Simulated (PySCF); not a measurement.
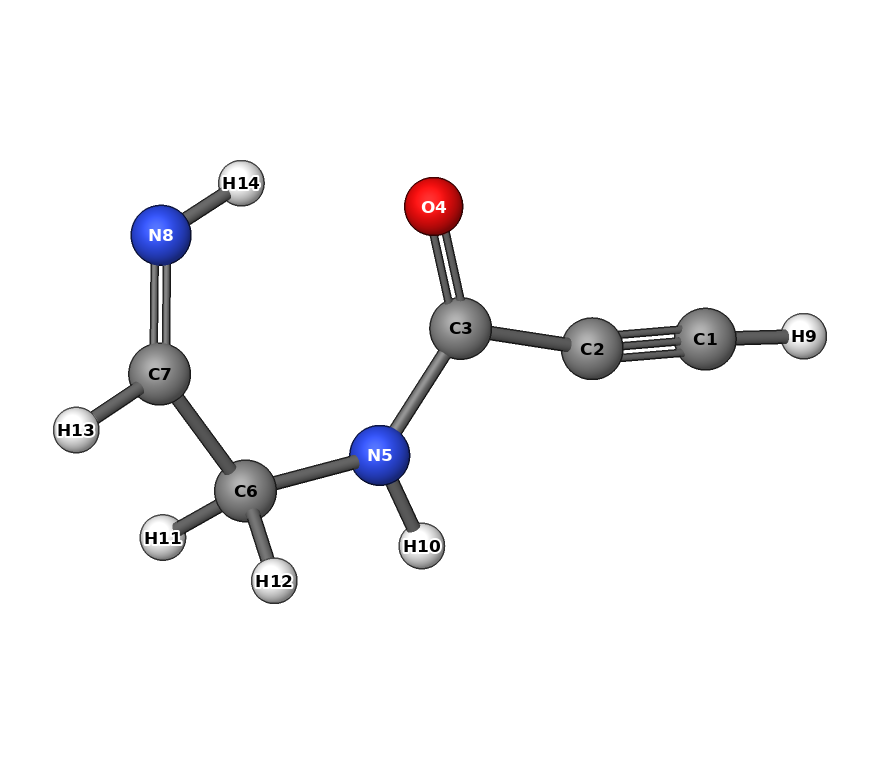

The questions are on isotropic NMR shieldings of the N atoms. Geometry: an image of a reaction path computed with GFN2-xTB, not a minimum. Level of theory: GIAO PBE0/pcSseg-1 NMR shielding, non-relativistic, gas phase (PySCF 2.14.0).

List the isotropic NMR shieldings of the N atoms.

| atom | σ (ppm) |
| --- | --- |
| N5 | 132.7 |
| N8 | −117.9 |

The PBE0/pcSseg-1 NMR shielding run behind this (14 atoms in its input) took 17 s of wall time on one thread of Arm Neoverse V1, with a peak memory of 0.75 GiB. The host was shared with other jobs, which can slow a run.
